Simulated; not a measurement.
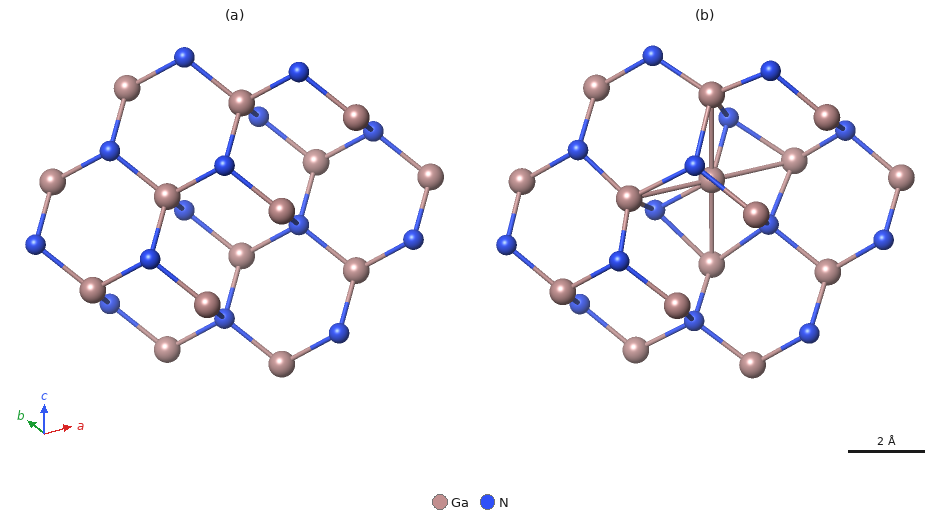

Left: perfect GaN. Right: the same region with one point defect, after relaxing the atoms in a supercell of 64 sites. Style: ball-and-stick. Shown: the atoms within 5.4 Å of one point, in a slice 4.2 Å thick across the line of sight, from a free direction.

Method: DFT, PBEsol, PAW, plane waves. Set-up: plane-wave cutoff 420 eV; k-point mesh 1 × 1 × 1; mesh shifted by (0.25, 0.25, 0.25); collinear spin. Fermi-Dirac smearing of 0.01 eV. A uniform background neutralises the charged cell. The axes drawn are those of the host's conventional cell.

### What kind of defect was made?

An extra gallium atom is put between the host's atoms (an interstitial).

The charge state of the cell is +2.

### What does the relaxation do around it?

The Ga atom starts with 4 Ga at 1.95 Å, 6 N at 2.25 Å around its place and ends with 4 N at 1.93 Å. Of the host's atoms, a gallium atom moves furthest from its site, by 0.25 Å. The Ga atom itself moves 1.93 Å from where it was put. The cell's net moment is 0.90 μB.

Limits of the set-up: the cell is charged, on a uniform background, and energies carry no finite-size correction.

Cost: the PBEsol relaxation behind this (65 atoms in its input) took 22 s on one NVIDIA GB300 GPU, with 8 threads of Arm Neoverse V2. Command: `dft run in.yaml --threads 8 --pin off --max-ram 118750MiB --runs-dir r --events-out ev --progress --plain --backend cuda --devices 0,`. The machine was shared, and the program was a development build.
